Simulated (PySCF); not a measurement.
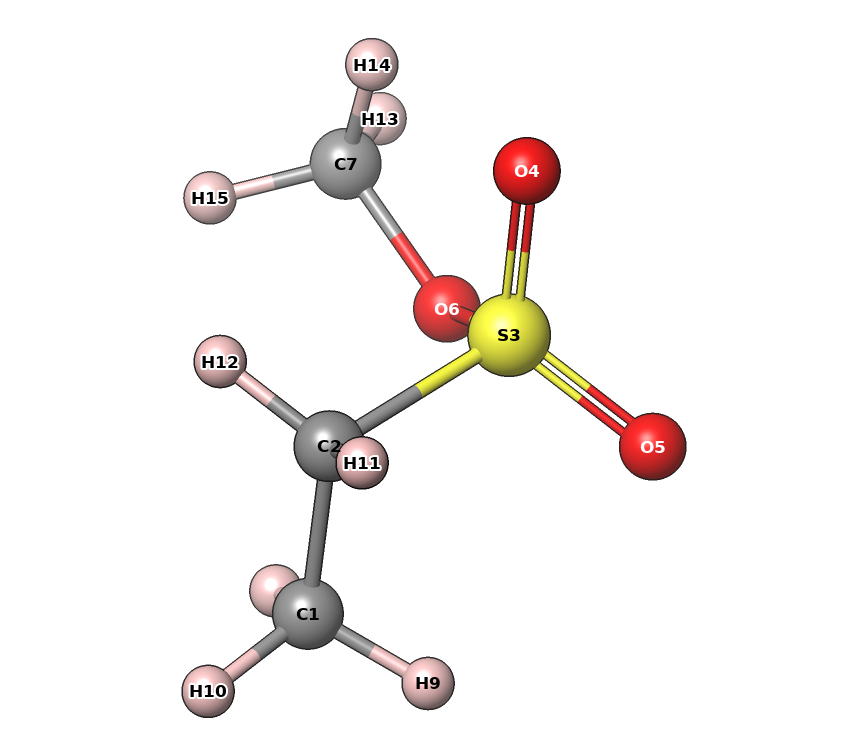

O6 lies behind S3. The molecule seen a little off the S3–O6 bond, S3 in front. Distant atoms are faded towards the background colour. The geometry was computed by an optimisation with GFN2-xTB. No frequency run is at hand to confirm it as a minimum.

### What is the torsion angle O4–S3–O6–C7? The sign is positive where the front bond must turn clockwise to cover the back bond.

−30°, synperiplanar.

The B3LYP/pcJ-1 indirect spin-spin coupling run behind this (15 atoms in its input) took 61 s of wall time on one thread (processor not recorded).
